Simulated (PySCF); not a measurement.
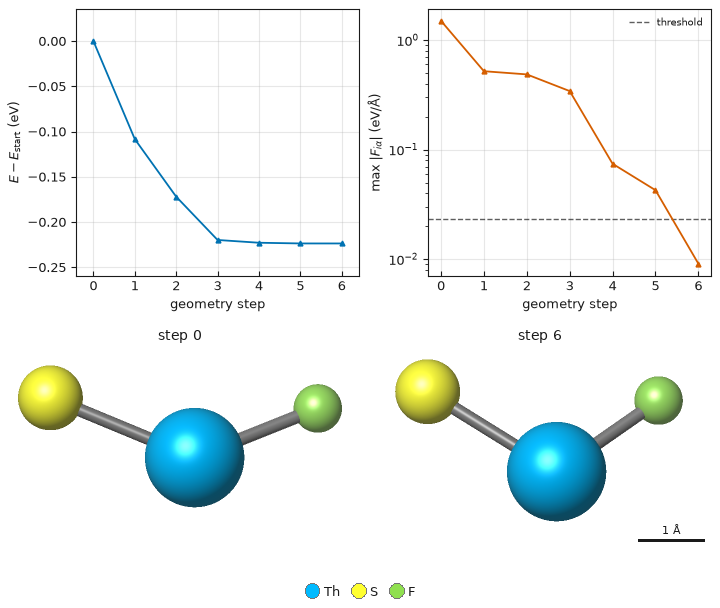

First and last geometry of a relaxation of ThSF (charge +1), with the history of the run. Style: ball-and-stick. Shown from a free direction.

Theory: RKS PBE0, Th Stuttgart RSC 1997 with ECP60, S def2-SVP, F def2-SVP; non-relativistic Hamiltonian with scalar-relativistic core potentials; density fitting in PySCF. Set-up: symmetry kept (Cs).

What do the curves and the structures tell?

It converged. The F atom moves most after the best rigid fit: 0.32 Å. Largest moves by element: F 0.32 Å, S 0.29 Å, Th 0.24 Å. Some distances before and after: F–Th 2.104 → 2.023 Å, S–Th 2.379 → 2.330 Å. Bond angles that change, for instance: S–Th–F 131.8° → 108.4°. After 6 geometry steps the energy has fallen by 0.224 eV. The largest force component goes from 1.5 to 0.0091 eV/Å. The run took 25 s on 2 threads of Intel(R) Xeon(R) 6975P-C (Granite Rapids), on a shared host, peak memory 0.64 GiB.
